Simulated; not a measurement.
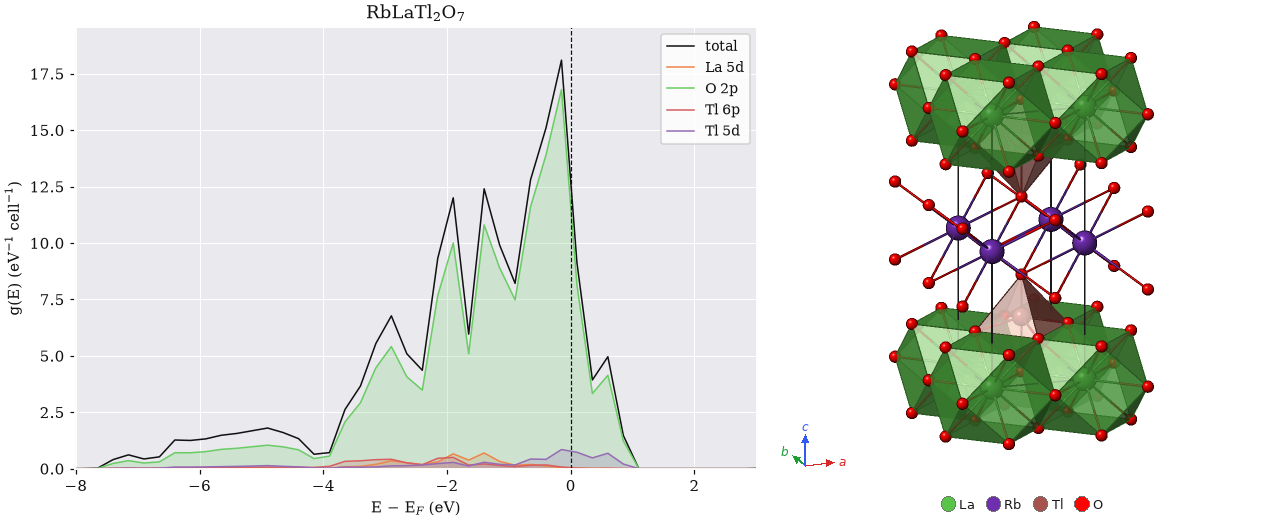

Write a caption that states what the plot shows.

Density of states of RbLaTl₂O₇, space group P4/mmm, 11 atoms in the cell, a structure borrowed from another compound, beside the structure. Level of theory: DFT with PBE, PAW plane waves, no spin polarisation, 6×6×3 k mesh, Methfessel-Paxton smearing of 0.043 eV. Energies are counted from the Fermi level. The partial curves are projected on Löwdin-orthogonalised atomic shells.

It is a metal. The density of states at the Fermi level isn't well fixed here: it changes fast, and within 0.3 eV it runs from 5 to 18 per eV and cell. The tallest peak in the window is at −0.2 eV; by projected weight it is O 2p almost alone.

The structure was built from a prototype or by substitution, so it need not be a known phase. The atoms aren't at rest in this cell (largest force 7.3 eV/Å), so the relaxed material can differ. The cell is at 10 GPa in this functional. Spin-orbit coupling is left out, which matters for Tl. The run has no spin polarisation, and a density of states this high at the Fermi level may favour a magnetic state.

Time and hardware: the run behind this (11 atoms in its input) needed 35 s of wall time on one thread (processor not recorded). The program was a development build.
